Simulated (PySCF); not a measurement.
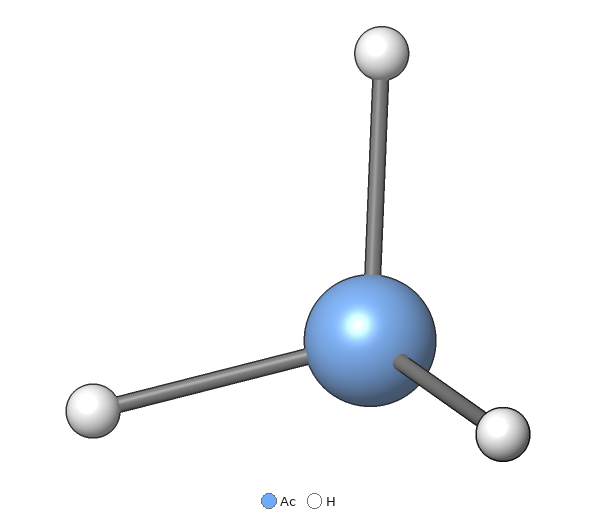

The picture shows a molecular structure as a ball-and-stick model.

Charge 0, singlet. The computed structure is the end point of a PBE0/RSC97/def2-TZVP with core potentials optimisation.

Describe the molecule.

It has 4 atoms: 1 actinium and 3 hydrogen (AcH₃). The point group is C3v. Coordination: 1 Ac trigonal pyramidal.

More results for the same structure follow; atom numbers are the same in all pictures, views and colours differ.

## Geometry

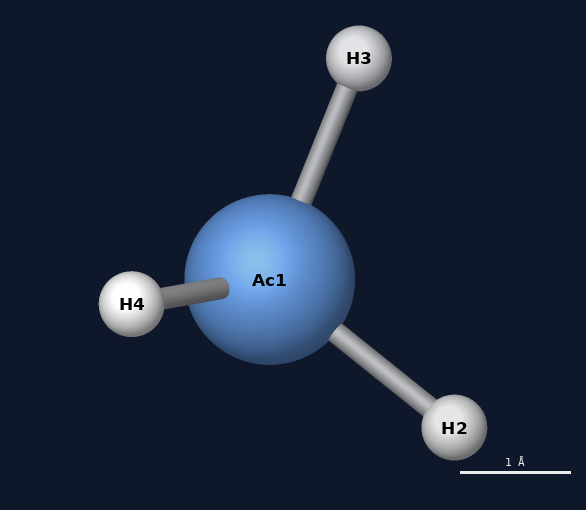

The atoms are numbered.

Which atoms are bonded, and how long are the bonds?

```
  bond  length (Å)
Ac1–H2       2.177
Ac1–H3       2.177
Ac1–H4       2.177
```

## Thermal motion

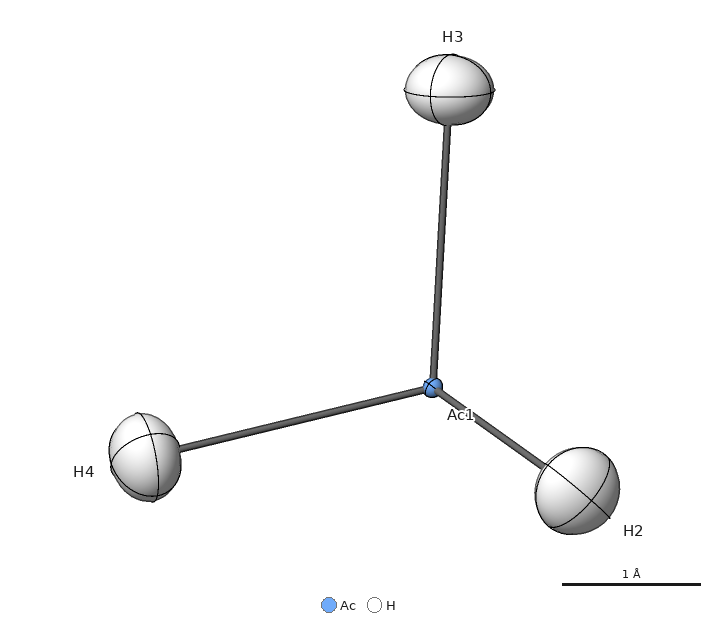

Displacement ellipsoids at the 50 % level, enlarged 1.5 times, from the internal vibrations of the free molecule (harmonic, no overall translation or rotation; no half-axis is drawn under 0.075 Å). Vibrations computed with RKS-based PBE0, Ac Stuttgart RSC 1997 with ECP60, H def2-TZVP; scalar-relativistic core potentials; density fitting (PySCF 2.14.0). Temperature: 100 K.

Question: Which atom moves most?

Answer: H2, H3, H4, with U_eq = 0.0173 Å².

Give the displacement parameters, one line for each set of equivalent atoms.

| atom | U_eq (Å²) | rms amplitudes (Å) |
| --- | --- | --- |
| Ac1 | < 0.00001 | 0.001, 0.001, 0.002 |
| H2, H3, H4 | 0.0173 | 0.111, 0.139, 0.142 |

## Charges

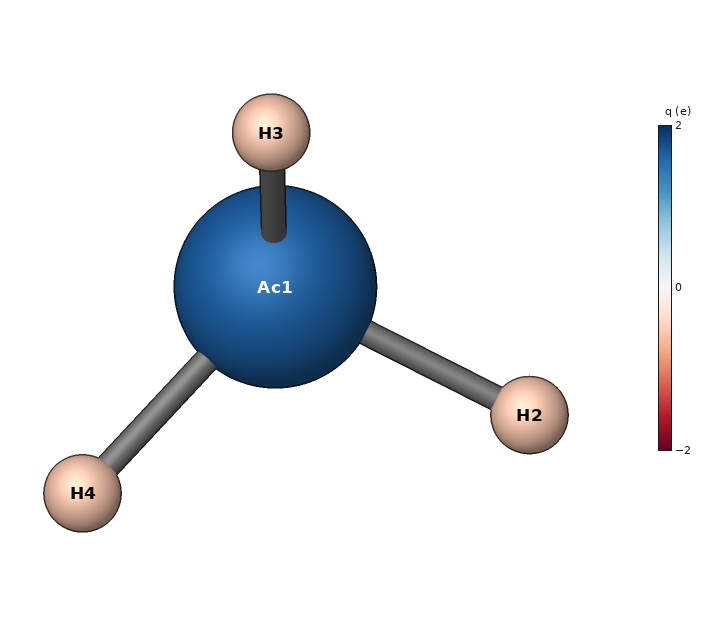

Atoms are coloured by their atomic polar tensor charges. Properties computed with RKS-based PBE0, Ac Stuttgart RSC 1997 with ECP60, H def2-TZVP; scalar-relativistic core potentials; density fitting (PySCF 2.14.0).

Give the atomic polar tensor charges atom by atom.

| atom | value (e) |
| --- | --- |
| Ac1 | 1.63 |
| H2 | −0.54 |
| H3 | −0.54 |
| H4 | −0.54 |

## Electronic properties

Method: RKS-based PBE0, Ac Stuttgart RSC 1997 with ECP60, H def2-TZVP; scalar-relativistic core potentials; density fitting (PySCF 2.14.0).

Question: What is the LUMO energy (Kohn–Sham orbital)?

Answer: −1.84 eV.

Question: Give the dipole moment at this level.

Answer: 5.88 D.

Question: Estimate the mean static polarisability.

Answer: 69.3 bohr³.

Question: Estimate the HOMO energy (Kohn–Sham orbital).

Answer: −6.50 eV.

The search tried a few shapes and spins; others may lie lower.

Run time: the PySCF run behind this (4 atoms in its input) took 22 s of wall time on 4 threads (processor not recorded).
